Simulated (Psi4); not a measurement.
**MgNH3S (SMILES [NH2][Mg][SH]): wB97X-D/cc-pVTZ-DK (sfX2C, sweep point 2)**

What is the vertical ionisation energy of MgNH3S at wB97X-D/cc-pVTZ-DK (sfX2C, sweep point 2)? The job is set up through a Python script.

Program for the calculation: Psi4 1.11.

### Step 1. The system as given

MgNH3S: 6 atoms, total charge 0, spin state singlet. SMILES: `[NH2][Mg][SH]`. The shape is that of a PBE0-D4/def2-TZVP optimisation.

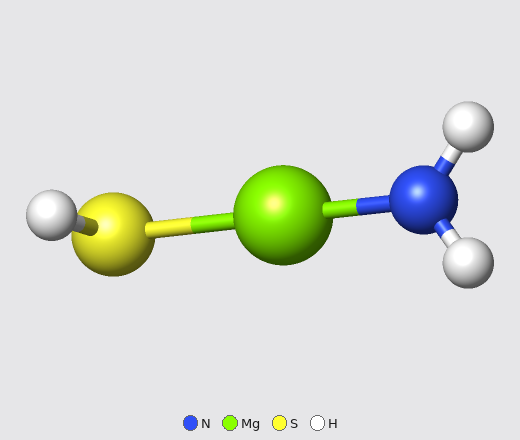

The structure, seen from a chosen angle (nitrogen blue, magnesium green, sulfur yellow, hydrogen white).

### Step 2. The energy at wB97X-D/cc-pVTZ-DK (sfX2C, sweep point 2)

The input, h3mgns.py:

```python
import psi4

psi4.set_memory('1600 MB')
psi4.set_num_threads(1)
psi4.set_output_file('psi4.out', False)

geom = psi4.geometry("""
0 1
N     -1.94981942     0.36585098    -2.10798949
Mg     0.08843918    -0.00094486     0.77648846
S      2.52788664    -0.43558187     4.32482721
H     -2.22704224     1.97022846    -3.09971776
H     -2.96365748    -1.00684608    -2.95798830
H      4.60375078    -1.01364909     2.97726351
units au
symmetry c1
""")

options = {'basis': 'cc-pVTZ-DK', 'reference': 'rks', 'puream': True, 'scf_type': 'pk', 'dft_radial_points': 99, 'dft_spherical_points': 590, 'relativistic': 'x2c'}
psi4.set_options(options)

result, w = psi4.energy("WB97X-D", return_wfn=True)
print('E =', round(result, 9))
for k, v in sorted(psi4.core.scalar_variables().items()):
    print(f'{k:45s} {v:18.10f}')
```

On the command line:

```bash
$ python h3mgns.py
```

psi4.out:

```text
[...]
  Running in c1 symmetry.
[...]
  Nuclear repulsion =  107.954577236883964
[...]
  Multiplicity = 1
[...]
  Nalpha       = 19
  Nbeta        = 19
[...]
    Number of basis functions: 140
[...]
    WARNING: The X2C and Dirac Hamiltonians have substatially different eigenvalues!
             This is probably caused by the recontraction of the basis set.
[...]
   @RKS iter   1:  -655.96758221265566   -5.56660e-01   6.67175e-03 DIIS/ADIIS
[...]
   @RKS iter   8:  -656.34105692020967   -1.73813e-07   6.19023e-07 DIIS
[...]
    Orbital Energies [Eh]
    ---------------------
    Doubly Occupied:
       1A    -89.286144     2A    -47.052979     3A    -14.377537
       4A     -8.073025     5A     -5.975198     6A     -5.970850
       7A     -5.968513     8A     -3.240069     9A     -1.961355
      10A     -1.960596    11A     -1.952607    12A     -0.884212
      13A     -0.786909    14A     -0.523907    15A     -0.464961
      16A     -0.433084    17A     -0.360244    18A     -0.324997
      19A     -0.306872
[...]
  @RKS Final Energy:  -656.34105692020967
   => Energetics <=
    Nuclear Repulsion Energy =            107.9545772368839636
    One-Electron Energy =               -1123.8364578076029829
    Two-Electron Energy =                 395.8842986799446066
    DFT Exchange-Correlation Energy =     -36.3419180355154765
    Empirical Dispersion Energy =          -0.0015569939196872
    VV10 Nonlocal Energy =                  0.0000000000000000
    Total Energy =                       -656.3410569202096667
[...]
 Multipole Moments:
 ------------------------------------------------------------------------------------
     Multipole            Electronic (a.u.)      Nuclear  (a.u.)        Total (a.u.)
 ------------------------------------------------------------------------------------
 L = 1.  Multiply by 2.5417464519 to convert [e a0] to [Debye]
 Dipole X            :          1.1531890           -1.3897568           -0.2365678
 Dipole Y            :         -0.1298117            0.1518444            0.0220327
 Dipole Z            :          3.2588701           -4.0268036           -0.7679334
 Magnitude           :                                                    0.8038480
[...]
```

On the terminal:

```text
E = -656.34105692
CURRENT ENERGY                                   -656.3410569202
CURRENT REFERENCE ENERGY                         -656.3410569202
DD SOLVATION ENERGY                                 0.0000000000
DFT FUNCTIONAL TOTAL ENERGY                      -656.3394999263
DFT TOTAL ENERGY                                 -656.3410569202
DFT VV10 ENERGY                                     0.0000000000
DFT XC ENERGY                                     -36.3419180355
DISPERSION CORRECTION ENERGY                       -0.0015569939
GRID ELECTRONS ALPHA                               18.9999998987
GRID ELECTRONS BETA                                18.9999998987
GRID ELECTRONS TOTAL                               37.9999997973
NUCLEAR REPULSION ENERGY                          107.9545772369
ONE-ELECTRON ENERGY                             -1123.8364578076
PCM POLARIZATION ENERGY                             0.0000000000
PE ENERGY                                           0.0000000000
SCF ITERATION ENERGY                             -656.3410569202
SCF ITERATIONS                                      8.0000000000
SCF TOTAL ENERGY                                 -656.3410569202
TWO-ELECTRON ENERGY                               395.8842986799
WB97X-D DISPERSION CORRECTION ENERGY               -0.0015569939
XC GRID RADIAL POINTS                              99.0000000000
XC GRID SPHERICAL POINTS                          590.0000000000
XC GRID TOTAL POINTS                           336406.0000000000
```

Wall time 74 s (1 thread of Intel Xeon Platinum 8259CL at 2.50GHz (Skylake/Cascade Lake), shared host); peak memory 1.3 GiB.

### Step 3. The doublet cation, same level

The input, calc.py:

```python
import psi4

psi4.set_memory(1600000000)
psi4.set_num_threads(1)
psi4.core.set_output_file('run.log', False)

geom = psi4.geometry("""
1 2
N     -1.94981942     0.36585098    -2.10798949
Mg     0.08843918    -0.00094486     0.77648846
S      2.52788664    -0.43558187     4.32482721
H     -2.22704224     1.97022846    -3.09971776
H     -2.96365748    -1.00684608    -2.95798830
H      4.60375078    -1.01364909     2.97726351
units bohr
symmetry c1
""")

psi4.set_options({
    'reference': 'uks',
    'puream': True,
    'scf_type': 'pk',
    'dft_radial_points': 99,
    'dft_spherical_points': 590,
    'maxiter': 150,
    'relativistic': 'x2c',
})

e, wfn = psi4.energy("wb97x-d/cc-pVTZ-DK", return_wfn=True)
print('E =', round(e, 9))
for k, v in sorted(psi4.core.scalar_variables().items()):
    print(f'{k:45s} {v:18.10f}')
```

On the command line:

```bash
$ python calc.py
```

run.log:

```text
[...]
  Running in c1 symmetry.
[...]
  Nuclear repulsion =  107.954577236883964
[...]
  Multiplicity = 2
[...]
  Nalpha       = 19
  Nbeta        = 18
[...]
    Number of basis functions: 140
[...]
    WARNING: The X2C and Dirac Hamiltonians have substatially different eigenvalues!
             This is probably caused by the recontraction of the basis set.
[...]
   @UKS iter   1:  -655.67152213176826   -2.60600e-01   6.23993e-03 DIIS/ADIIS
[...]
   @UKS iter  12:  -655.99288833905018    5.45580e-07   4.67393e-07 DIIS
[...]
   @S^2 Observed:                7.537398778E-01
[...]
    Orbital Energies [Eh]
    ---------------------
    Alpha Occupied:
       1A    -89.637256     2A    -47.269460     3A    -14.525446
       4A     -8.420870     5A     -6.330309     6A     -6.318841
       7A     -6.313565     8A     -3.456181     9A     -2.177140
      10A     -2.175284    11A     -2.168755    12A     -1.123043
      13A     -1.025996    14A     -0.768807    15A     -0.676475
      16A     -0.670438    17A     -0.663649    18A     -0.577838
      19A     -0.450338
    Alpha Virtual:
      20A     -0.168286    21A     -0.138942    22A     -0.117356
      23A     -0.108382    24A     -0.049995    25A     -0.018832
[...]
  @UKS Final Energy:  -655.99288833905018
   => Energetics <=
    Nuclear Repulsion Energy =            107.9545772368839636
    One-Electron Energy =               -1114.3135154254723602
    Two-Electron Energy =                 386.5668906628382047
    DFT Exchange-Correlation Energy =     -36.1992838193803479
    Empirical Dispersion Energy =          -0.0015569939196872
    VV10 Nonlocal Energy =                  0.0000000000000000
    Total Energy =                       -655.9928883390501824
[...]
 Multipole Moments:
 ------------------------------------------------------------------------------------
     Multipole            Electronic (a.u.)      Nuclear  (a.u.)        Total (a.u.)
 ------------------------------------------------------------------------------------
 L = 1.  Multiply by 2.5417464519 to convert [e a0] to [Debye]
 Dipole X            :          2.5308749           -1.3897568            1.1411181
 Dipole Y            :         -0.3894225            0.1518444           -0.2375780
 Dipole Z            :          4.9653051           -4.0268036            0.9385016
 Magnitude           :                                                    1.4964555
[...]
```

On the terminal:

```text
E = -655.992888339
CURRENT ENERGY                                   -655.9928883391
CURRENT REFERENCE ENERGY                         -655.9928883391
DD SOLVATION ENERGY                                 0.0000000000
DFT FUNCTIONAL TOTAL ENERGY                      -655.9913313451
DFT TOTAL ENERGY                                 -655.9928883391
DFT VV10 ENERGY                                     0.0000000000
DFT XC ENERGY                                     -36.1992838194
DISPERSION CORRECTION ENERGY                       -0.0015569939
GRID ELECTRONS ALPHA                               18.9999999085
GRID ELECTRONS BETA                                17.9999999553
GRID ELECTRONS TOTAL                               36.9999998638
NUCLEAR REPULSION ENERGY                          107.9545772369
ONE-ELECTRON ENERGY                             -1114.3135154255
PCM POLARIZATION ENERGY                             0.0000000000
PE ENERGY                                           0.0000000000
SCF ITERATION ENERGY                             -655.9928883391
SCF ITERATIONS                                     12.0000000000
SCF TOTAL ENERGY                                 -655.9928883391
TWO-ELECTRON ENERGY                               386.5668906628
WB97X-D DISPERSION CORRECTION ENERGY               -0.0015569939
XC GRID RADIAL POINTS                              99.0000000000
XC GRID SPHERICAL POINTS                          590.0000000000
XC GRID TOTAL POINTS                           336406.0000000000
```

Run time: 1.7 min. Hardware: 1 thread of Intel Xeon Platinum 8259CL at 2.50GHz (Skylake/Cascade Lake), shared host; peak memory 1.3 GiB.

### Step 4. Summary of results

Level: wB97X-D/cc-pVTZ-DK (sfX2C, sweep point 2).

| quantity | value |
| --- | --- |
| singlet MgNH3S: total energy | -656.34106 Eh |
| singlet MgNH3S: dipole moment | 2.04 D |
| singlet MgNH3S: HOMO energy | -8.35 eV |
| singlet MgNH3S: LUMO energy | 0.42 eV |
| singlet MgNH3S: HOMO–LUMO gap | 8.77 eV |
| singlet MgNH3S: dispersion energy | -4.09 kJ/mol |
| doublet cation: total energy | -655.99289 Eh |
| doublet cation: HOMO energy (highest over α and β) | -12.25 eV |
| doublet cation: LUMO energy (lowest over α and β) | -10.16 eV |
| doublet cation: dispersion energy | -4.09 kJ/mol |
| doublet cation: ⟨S²⟩ | 0.754 |
| vertical ionisation energy (to the doublet cation) | 9.474 eV |

In words: The vertical ionisation energy comes to 9.47 eV (914 kJ/mol). −ε(HOMO) before ionisation, 8.35 eV, is 1.12 eV below this ionisation energy.
